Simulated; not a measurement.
# RuIBr (1T monolayer (Janus)): the gap up the ladder of methods

Wanted: a ladder of band gaps for RuIBr (1T monolayer (Janus)), cheapest first.

Method: density functionals, hybrids and G0W0, plane waves, PAW.

**1. The starting structure**

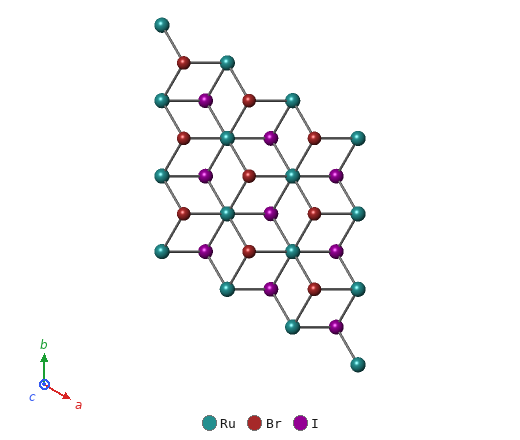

The starting structure, seen from above (ruthenium teal, bromine red, iodine purple). 3×3×1 cells are drawn. Some periodic images of atoms are drawn too.

The cell holds 3 atoms: 1 Ru, 1 Br and 1 I. Cell: a = 3.905 Å, b = 3.905 Å, c = 28.700 Å, α = 90.0°, β = 90.0°, γ = 120.0°. Vacuum lies along c.

The structure was relaxed with PBE. The runs that relaxed it are not among those shown. Spin-orbit coupling is left out unless a step names it. The default PAW set here is soft_2. Its files were made with PBE. The Coulomb interaction is cut off across the vacuum.

**2. PBE on the 6×6×1 mesh**

The cheap functional maps the bands first; the places of the edges decide which points the dearer methods must see.

This step: DFT, PBE, plane waves, PAW.

File input.yaml:

```yaml
crystal:
  lattice:
    - [3.9048318682, 0.0, 0.0]
    - [-1.9524159341, 3.3816835953, 0.0]
    - [0.0, 0.0, 28.7]
  atoms:
    - { symbol: Ru, position: [0.0, 0.0, 0.4991747344] }
    - { symbol: Br, position: [0.3333333333, 0.6666666667, 0.547480583] }
    - { symbol: I, position: [0.6666666667, 0.3333333333, 0.452519417] }
  periodic: [true, true, false]
kpoints:
  mp_grid: { grid: [6, 6, 1] }
  band_path:
    path:
      - [0, 0, 0]
      - [0.5, 0, 0]
      - [0.3333333333333, 0.3333333333333, 0]
      - [0, 0, 0]
    npoints: 10
hamiltonian:
  xc: pbe
scf:
  occupations: { method: fermi_dirac, width: 0.02 }
  n_extra_bands: 5
output:
  eigenvalues: true
  write_density: true
  write_potential: true
  elf: true
  volumetric_format: npy
```

The run is started by

```sh
$ dft run input.yaml --threads 8 --pin off --max-ram 13824MiB --backend cpu --events-out ev --progress --plain --runs-dir out
```

Numbers of over 12 decimals in the logs are rounded to 6 here.

Log:

```text
scf.n_extra_bands = 5 over 20 filled bands (N_el = 40.0): the run solves 25 bands
Engine: dft, aarch64-unknown-linux-gnu
Pseudopotentials: kind: paw
Pseudopotential: Ru, paw, valence charge 16, recommended cutoff 420 eV (normal), Ru.paw
Pseudopotential: Br, paw, valence charge 7, recommended cutoff 420 eV (normal), Br.paw
Pseudopotential: I, paw, valence charge 17, recommended cutoff 420 eV (normal), I.paw
Functional definition: PBE
  parameter kappa = 0.804
  parameter beta = 0.066725
  exchange = pbe_x(kappa = kappa, mu = beta*pi^2/3)
  correlation = pbe_c(beta = beta)
Crystal: 3 atoms, lattice volume = 378.981 Å³
Basis set: ecut = 420 eV, 7487 PW (Γ)
Bands: 25, of which v1, the nominal top of the filled ones, is band 20 counted from 1 (19 counted from 0)
Symmetry: 6 space group operations
Space group: P3m1 (ITA 156), of the structure as read, at distance tolerance 7.2e-5 Å
k-points: 7 of 36 (time reversal used)
Non-local potential: Ru, projectors of the file, l = 0: 3, l = 1: 2, l = 2: 2, l = 3: 1
Non-local potential: Br, projectors of the file, l = 0: 2, l = 1: 2, l = 2: 2
Non-local potential: I, projectors of the file, l = 0: 2, l = 1: 2, l = 2: 2, l = 3: 2
PAW form: soft (Blöchl's): semilocal exchange-correlation on the pseudo side does not see the compensation charge
PAW one-centre angular grid: Ru, 590 points (default); XC on 64 Gauss nodes
PAW one-centre angular grid: Br, 110 points (default); XC on 64 Gauss nodes
PAW one-centre angular grid: I, 590 points (default); XC on 64 Gauss nodes
Initial density: superposition of atomic densities (neutral atoms: chi_scale 0, normalization atom), corrected by the library's trained network
Initial wavefunctions: pseudopotential atomic-orbital guess
Functional: x = pbe(κ = 0.804, μ = 0.219515), c = pbe(β = 0.066725)
SCF iter   1: F=—  HF=-16174.848214 eV  |F-HF|=—  |Δ(HF+E_count)|=         —  Δρ=1.74e-3  dr2=1.14e-2  ethr=1.77e-3  ⟨swp⟩=16.4  Hψ=1497  notcnv=0
preconditioner: auto → Resta (q_TF=auto, 1.876 Å⁻¹)  ε∞=2.0  [insulator: Δε(μ)=1.241 eV  Ē_g=8.828 eV  σ=0.020 eV  W_gap=1.00  n_scr=34 (ndim 8)  ℏωp=8.9 eV  f_vac=0.772  D(μ)=0.00/eV (n_scr^D=0)  ε∞_Penn≈2.0  vacuum switching on, ρ_ref=5.7e-3 e/Å³]
SCF iter   2: F=—  HF=-16174.849915 eV  |F-HF|=—  |Δ(HF+E_count)|=   1.70e-3  Δρ=1.02e-3  dr2=7.37e-3  ethr=2.86e-5  ⟨swp⟩=4.9  Hψ=533  notcnv=0  defer=7
SCF iter   3: F=—  HF=-16174.849125 eV  |F-HF|=—  |Δ(HF+E_count)|=   7.90e-4  Δρ=4.56e-4  dr2=6.41e-4  ethr=1.84e-5  ⟨swp⟩=2.9  Hψ=265  notcnv=0  defer=7
SCF iter   4: F=—  HF=-16174.849609 eV  |F-HF|=—  |Δ(HF+E_count)|=   4.84e-4  Δρ=1.67e-4  dr2=1.91e-4  ethr=1.60e-6  ⟨swp⟩=3.3  Hψ=319  notcnv=0  defer=7
SCF iter   5: F=—  HF=-16174.849698 eV  |F-HF|=—  |Δ(HF+E_count)|=   8.92e-5  Δρ=8.64e-5  dr2=4.07e-5  ethr=4.78e-7  ⟨swp⟩=3.0  Hψ=310  notcnv=0  defer=7
SCF iter   6: F=—  HF=-16174.849845 eV  |F-HF|=—  |Δ(HF+E_count)|=   1.47e-4  Δρ=3.19e-5  dr2=2.98e-6  ethr=1.02e-7  ⟨swp⟩=3.1  Hψ=347  notcnv=0  defer=7
SCF iter   7: F=—  HF=-16174.849855 eV  |F-HF|=—  |Δ(HF+E_count)|=   9.54e-6  Δρ=9.82e-6  dr2=4.18e-7  ethr=7.44e-9  ⟨swp⟩=3.3  Hψ=315  notcnv=0  defer=7
SCF iter   8: F=-16174.849856 eV  HF=-16174.849856 eV  |F-HF|=2.17e-8  |Δ(HF+E_count)|=   1.03e-6  Δρ=1.71e-6  dr2=1.15e-8  ethr=2.50e-10  ⟨swp⟩=15.1  Hψ=696  notcnv=0
SCF 1 converged in 8 iterations: F = -16174.849856 eV  dr2 = 1.15e-8
[...]
NSCF: frozen V_eff on 31 k-points
WARN: The output density's exchange-correlation potential varies sharply where the density is thin. Do not read a vacuum level from v_tot or v_xc, or from such a field of the output density. On a cell that repeats whose density bears no net charge and no dipole along the vacuum's axis use v_es (v_loc + v_h of the components); under efield.dipole_correction with no amplitude use v_es + v_field, which holds any externa [...]
SCF converged after 8 iterations
Free energy (F): -16174.849856 eV
Harris-Foulkes:  -16174.849856 eV  (|F-HF|=2.17e-8)
Internal energy: -16174.849856 eV  (E = F + TS)
E sigma→0 (E₀):  -16174.849856 eV
Fermi energy:    -4.145937 eV
--- Per-component energies (eV) ---
  E_band       = -1154.551312
  E_kinetic    = 838.728545
  E_local      = -68521.259446  (includes V_loc(G=0)·N_el)
  E_nonlocal   = 326.665181
  E_hartree    = 33661.922895
  E_xc         = -581.562228
  E_vxc        = -469.459337  (∫ρ·V_xc dr)
  E_paw        = -10526.058536  (= ΣΔE_a)
  E_vpaw       = -653.070166  (= ΣTr[D̂ρ^β])
  E_aug_tail   = -0.000180  (compensation charges beyond the density's cutoff)
  E_ewald      = 28626.713913
  E_smearing   = -0.000000  (= −TS)
  E_closure    = 0.000000  (closes the sum)
  Σ components = -16174.849856   (vs F -16174.849856, Δ=0.00e0)
--- Band table (eV; the first three rows and the last of 7) ---
  k-point 0: bands = [... 16 lower, -6.7586, -5.8625, -5.8625, -4.9676, -2.6725, -2.6725, -1.3232 (-1.3236°), -0.4472, ... 1 higher]
  k-point 1: bands = [... 16 lower, -6.8797, -5.6717, -5.3487, -4.7819, -3.4731, -2.9134, -0.7533 (-0.7546°), 0.0470, ... 1 higher]
  k-point 2: bands = [... 16 lower, -7.3021, -5.7085, -5.1770, -4.8981, -3.3956, -2.9728, -0.3141 (-0.3142°), 0.5729, ... 1 higher]
  k-point 6: bands = [... 16 lower, -8.2748, -5.5537, -5.0036, -4.9598, -3.5270, -3.2158, 0.9055, 1.4495, ... 1 higher]
  ° read free of the cell's end (the report's vacuum.weakly_bound_levels)
```

Wall time 3.8 s (8 threads of Arm Neoverse V1, shared host); peak memory 0.81 GiB.

Numbers from this step:

```yaml
filled_bands: 20
gap: 1.147 eV
valence_top_at: k = (0.200, 0.000, 0.000)
conduction_bottom_at: k = (0.250, 0.000, 0.000)
least_direct_gap: 1.165 eV
cell_height: 28.70 Å
thickness_between_outer_atoms: 2.725 Å
ionisation_potential_top_face: 5.182 eV
electron_affinity_top_face: 4.034 eV
```

The gap is indirect, with the least direct gap 0.018 eV higher.

**3. PBE+SOC on the 6×6×1 mesh**

The many-body steps leave out spin-orbit coupling, so its effect is taken from a two-component run, with twice the bands.

This step: DFT, PBE with spin-orbit coupling, plane waves, PAW.

input.yaml: that of step 2 with these lines changed.

```diff
@@ -23,8 +23,7 @@
   occupations: { method: fermi_dirac, width: 0.02 }
-  n_extra_bands: 5
+  n_extra_bands: 10
+magnetization:
+  noncollinear: true
+  spin_orbit: true
 output:
   eigenvalues: true
-  write_density: true
-  write_potential: true
-  elf: true
-  volumetric_format: npy
```

Log:

```text
[...]
non-collinear run that drives no moment, with spin-orbit: no starting moment large enough to seed its density (crystal.atoms[].spin), no starting occupations that ask for one, no magnetisation constraint and no magnetic field, so the semilocal B_xc is pinned to zero
Crystal: 3 atoms, lattice volume = 378.981 Å³
Basis set: ecut = 420 eV, 7487 PW (Γ)
Bands: 50, of which v1, the nominal top of the filled ones, is band 40 counted from 1 (39 counted from 0)
Symmetry: 6 space group operations + 6 with time reversal
[...]
k-points: 7 of 36 (time reversal used)
Projection manifold: j_resolved (fully-relativistic pseudo-atomic orbitals)
[...]
SCF iter   1: F=—  HF=-16180.067797 eV  |F-HF|=—  |Δ(HF+E_count)|=         —  Δρ=2.74e-2  dr2=1.29e0  dr2_m=0.00e0 (ungated)  ethr=3.10e-3  |M|=0.00e0 ∫|m|=0.00e0 μB  |m|>n=0.0e0 m-floor=0.0e0 τ_xc=0.0e0  β_m=0.30  ⟨swp⟩=22.7  Hψ=2953  notcnv=0
[...]
Magnetization: |M| = 0.0000 μB,  M = (+0.0000, +0.0000, +0.0000) μB
Absolute magnetization: 0.0000 μB (∫|m|)
  site 0: m = (+0.0000, +0.0000, +0.0000) μB, |m| = 0.0000 μB  (R = 1.08 Å)
  site 1: m = (+0.0000, +0.0000, +0.0000) μB, |m| = 0.0000 μB  (R = 1.09 Å)
  site 2: m = (+0.0000, +0.0000, +0.0000) μB, |m| = 0.0000 μB  (R = 1.08 Å)
Free energy (F): -16179.813820 eV
[...]
Internal energy: -16179.813820 eV  (E = F + TS)
E sigma→0 (E₀):  -16179.813820 eV
Fermi energy:    -4.126029 eV
[...]
--- Band table (eV; the first three rows and the last of 7) ---
  k-point 0: bands = [... 36 lower, -5.8533, -5.8533, -4.9470, -4.9470, -2.7925, -2.7925, -2.5412, -2.5412, ... 6 higher]
  k-point 1: bands = [... 36 lower, -5.3551, -5.3449, -4.7743, -4.7347, -3.4746, -3.4631, -2.9146, -2.8923, ... 6 higher]
  k-point 2: bands = [... 36 lower, -5.1981, -5.1980, -4.8777, -4.8447, -3.3933, -3.3903, -2.9703, -2.9527, ... 6 higher]
  k-point 6: bands = [... 36 lower, -5.1069, -5.0009, -4.8961, -4.8851, -3.5292, -3.5084, -3.2380, -3.1812, ... 6 higher]
  ° read free of the cell's end (the report's vacuum.weakly_bound_levels)
[key lines of the parts left out:]
SCF converged after 10 iterations
```

Run time: 21 s. Hardware: 8 threads; peak memory 2.1 GiB; 2.7 min of CPU time.

This step gave:

```
filled bands                    : 40
gap                             : 1.105 eV
valence top at                  : k = (0.200, 0.000, 0.000)
conduction bottom at            : k = (0.250, 0.000, 0.000)
least direct gap                : 1.120 eV
cell height                     : 28.70 Å
thickness between outer atoms   : 2.725 Å
ionisation potential (top face) : 5.139 eV
electron affinity (top face)    : 4.034 eV
```

The gap stands −0.04 eV against PBE.

**4. r2SCAN on the 6×6×1 mesh**

r2SCAN sits between gradient functionals and hybrids in what it does to gaps, at little more than semilocal cost.

This step: DFT, r2SCAN, plane waves, PAW.

File input.yaml:

```yaml
crystal:
  lattice:
    - [3.9048318682, 0.0, 0.0]
    - [-1.9524159341, 3.3816835953, 0.0]
    - [0.0, 0.0, 28.7]
  atoms:
    - { symbol: Ru, position: [0.0, 0.0, 0.4991747344] }
    - { symbol: Br, position: [0.3333333333, 0.6666666667, 0.547480583] }
    - { symbol: I, position: [0.6666666667, 0.3333333333, 0.452519417] }
  periodic: [true, true, false]
kpoints:
  mp_grid: { grid: [6, 6, 1] }
  band_path:
    path:
      - [0.0, 0.0, 0.0]
      - [0.5, 0.0, 0.0]
      - [0.3333333333, 0.3333333333, 0.0]
      - [0.2, 0.0, 0.0]
      - [0.25, 0.0, 0.0]
    npoints: 1
hamiltonian:
  xc: r2scan
scf:
  occupations: { method: fixed }
  n_extra_bands: 5
output:
  eigenvalues: true
  write_density: true
  write_potential: true
  elf: true
  volumetric_format: npy
```

Log:

```text
[...]
Crystal: 3 atoms, lattice volume = 378.981 Å³
Basis set: ecut = 500 eV, 9615 PW (Γ), exchange–correlation on 120×120×864 points (64 copies of the dense FFT grid, shifted against one another)
Bands: 25, of which v1, the nominal top of the filled ones, is band 20 counted from 1 (19 counted from 0)
Symmetry: 6 space group operations
[...]
k-points: 7 of 36 (time reversal used)
[...]
k-point 1: bands = [... 16 lower, -7.2301, -6.0144, -5.7254, -5.1380, -3.4449, -2.9128, -0.3244 (-0.3324°), 0.4166, ... 1 higher]
  k-point 2: bands = [... 16 lower, -7.6616, -6.0299, -5.5778, -5.2830, -3.3551, -2.9640, -0.0176 (-0.0176°), 0.9268, ... 1 higher]
  k-point 6: bands = [... 16 lower, -8.6226, -5.9586, -5.3866, -5.3540, -3.5098, -3.1616, 1.1545, 1.8087, ... 1 higher]
  ° read free of the cell's end (the report's vacuum.weakly_bound_levels)
[key lines of the parts left out:]
SCF converged after 9 iterations
Free energy (F): -16212.031338 eV
Fermi energy:    -5.138043 eV
```

The job ended after 4.8 s (8 threads; peak memory 1.4 GiB; 35 s of CPU time).

Numbers from this step:

| Quantity | Value |
| --- | --- |
| gap | 1.548 eV |
| valence top at | k = (0.200, 0.000, 0.000) |
| conduction bottom at | k = (0.250, 0.000, 0.000) |
| least direct gap | 1.573 eV |
| ionisation potential (top face) | 5.555 eV |
| electron affinity (top face) | 4.008 eV |

The gap stands +0.40 eV against PBE.

**5. HSE06 on the 3×3×1 mesh**

HSE06 mixes in a quarter of exact exchange at short range. Exchange couples all pairs of k points, which makes a full band path dear, so levels are read on the mesh and at chosen points.

This step: DFT, HSE06, plane waves, PAW.

input.yaml: that of step 4 with these lines changed.

```diff
@@ -11,3 +11,3 @@
 kpoints:
-  mp_grid: { grid: [6, 6, 1] }
+  mp_grid: { grid: [3, 3, 1] }
   band_path:
@@ -21,3 +21,3 @@
 hamiltonian:
-  xc: r2scan
+  xc: hse06
 scf:
@@ -25,2 +25,3 @@
   n_extra_bands: 5
+  convergence: { dr2_threshold: 1.0e-10 }
 output:
```

Log:

```text
[...]
exact exchange: scf.exx.singularity resolves to wigner_seitz, which cuts the screened interaction at the faces of the exchange supercell's Wigner-Seitz cell, so that each pair interacts once, at the shortest of its separations (the periodic images that this leaves out come, for a point-like exchange hole, to about 0.001 eV on a filled level). The cut falls within the interaction's reach, and what an exchange supercel [...]
[...]
Internal energy: -16183.852361 eV  (E = F + TS)
E sigma→0 (E₀):  -16183.852361 eV
Fermi energy:    -6.069123 eV
[...]
--- Band table (eV) ---
  k-point 0: bands = [... 16 lower, -7.4602, -7.0094, -7.0094, -6.0691, -2.2356, -2.2356, -1.0642, -0.2666, ... 1 higher]
  k-point 1: bands = [... 16 lower, -8.0797, -6.7646, -6.3857, -6.0734, -2.9049, -2.4668, -0.0098, 0.8231, ... 1 higher]
  k-point 2: bands = [... 16 lower, -9.0474, -6.8733, -6.1726, -6.1572, -3.0505, -2.6342, 1.3257, 1.8284, ... 1 higher]
  the weakly bound empty levels are not read free of the cell's end (exact_exchange)
[key lines of the parts left out:]
Free energy (F): -16183.852361 eV
```

Wall time 33 s (8 threads); peak memory 1.2 GiB; 3.6 min of CPU time.

Numbers from this step:

- gap: 2.677 eV
- valence top at: k = (0.200, 0.000, 0.000)
- conduction bottom at: k = (0.250, 0.000, 0.000)
- least direct gap: 2.687 eV
- ionisation potential (top face): 6.243 eV
- electron affinity (top face): 3.567 eV

The gap stands +1.53 eV against PBE.

**6. PBE0 on the 3×3×1 mesh**

PBE0 differs from HSE06 by long-range exchange, so the pair shows what that tail is worth.

This step: DFT, PBE0, plane waves, PAW.

input.yaml: that of step 5 with these lines changed.

```diff
@@ -21,3 +21,3 @@
 hamiltonian:
-  xc: hse06
+  xc: pbe0
 scf:
@@ -25,3 +25,2 @@
   n_extra_bands: 5
-  convergence: { dr2_threshold: 1.0e-10 }
 output:
```

Log:

```text
[...]
Crystal: 3 atoms, lattice volume = 378.981 Å³
Basis set: ecut = 420 eV, 7487 PW (Γ)
Bands: 25, of which v1, the nominal top of the filled ones, is band 20 counted from 1 (19 counted from 0)
Symmetry: 6 space group operations
[...]
k-points: 3 of 9 (time reversal used)
[...]
SCF iter   1: F=—  HF=-16174.870122 eV  |F-HF|=—  |Δ(HF+E_count)|=         —  Δρ=2.10e-3  dr2=9.51e-3  ethr=1.77e-3  ⟨swp⟩=16.0  Hψ=412  notcnv=0
[...]
Internal energy: -16182.397404 eV  (E = F + TS)
E sigma→0 (E₀):  -16182.397404 eV
Fermi energy:    -6.475862 eV
[...]
--- Band table (eV) ---
  k-point 0: bands = [... 16 lower, -7.8326, -7.4187, -7.4187, -6.4759, -1.8721, -1.8721, -0.7911, -0.0655, ... 1 higher]
  k-point 1: bands = [... 16 lower, -8.4619, -7.1726, -6.7950, -6.4810, -2.5368, -2.0959, 0.3207, 1.0658, ... 1 higher]
  k-point 2: bands = [... 16 lower, -9.4474, -7.2942, -6.5814, -6.5669, -2.6810, -2.2567, 1.6897, 2.1833, ... 1 higher]
  the weakly bound empty levels are not read free of the cell's end (exact_exchange)
[key lines of the parts left out:]
Free energy (F): -16182.397404 eV
```

Elapsed: 34 s, on 8 threads; peak memory 1.2 GiB; 3.6 min of CPU time.

Numbers from this step:

```yaml
gap: 3.388 eV
valence_top_at: k = (0.200, 0.000, 0.000)
conduction_bottom_at: k = (0.200, 0.000, 0.000)
least_direct_gap: 3.388 eV
ionisation_potential_top_face: 6.627 eV
electron_affinity_top_face: 3.239 eV
```

The gap stands +2.24 eV against PBE.

(Continued in part 2 of 2.)

[Paths, hosts, dates, memory and timing lines, banners, echoed tables and standing remarks are left out of the program output.]

[Logs are printed without paths, hosts, clocks, repeated set-up lines and the standing remarks that a program may print on its own settings, such as how far it seeks lower states.]

[Runs of the session that timed out or met a known fault of the program may be left out.]

[Cells called generated may have been cut or substituted from an entry of the Crystallography Open Database or the Materials Project.]

[Hosts, paths, dates, database ids (printed as entryN), source tags and the programs' standing remarks are cut or masked in the printed files.]
